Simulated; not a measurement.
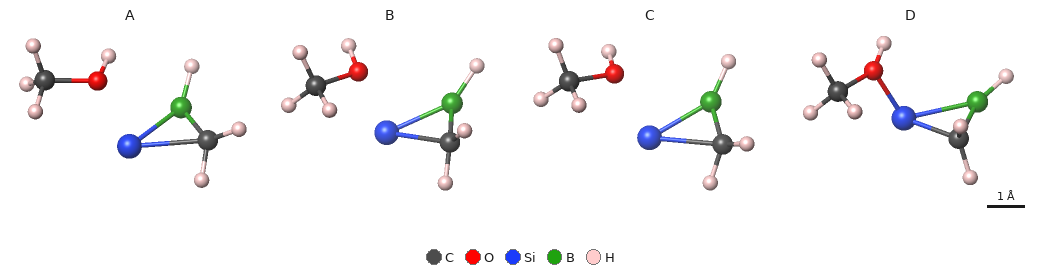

4 geometries from one relaxation of C2H7BOSi, in shuffled order. The picture is a ball-and-stick view, seen at a tilt.

The run was meant to prepare an end point of a later path (hydrogen shift) calculation, from a guessed geometry; whether the relaxed structure still is that end point isn't judged here.

Computed with an electronic-structure code, RKS PBE-D4/6-31G*. Settings: no spin polarisation; force threshold 0.02 eV/Å; at most 50 steps.

Q: Order the frames from highest to lowest energy.

A: D, B, C, A. They are steps 0, 5, 9, 22, at +299.6 kJ/mol, +21.1 kJ/mol, +6.61 kJ/mol relative to the last. The largest move after the best rigid fit is that of an H atom, 1.71 Å. Largest moves by element: H 1.71 Å, Si 0.95 Å, C 0.81 Å, O 0.67 Å, B 0.47 Å. Among the contacts that change: C–Si 2.482 → 3.073 Å, O–Si 1.701 → 2.137 Å, H–Si 2.120 → 2.535 Å, C–Si 1.794 → 2.149 Å. Bond angles that change, for instance: Si–C–H 115.8° → 77.3°, C–O–H 148.6° → 110.3°, Si–C–H 112.7° → 145.6°. Among other motions, torsion angles change about C–O by about 35°, B–Si by about 30°. The energy falls by 299.6 kJ/mol in 21 accepted moves (22 points after the start). Largest force component: 4.9 eV/Å at the start, 0.014 eV/Å at the end. The line search rejected the trial step at point 14 of the run, counted from 0. Cost: 53 s on 2 threads of Arm Neoverse V1, on a shared host, peak memory 0.15 GiB.
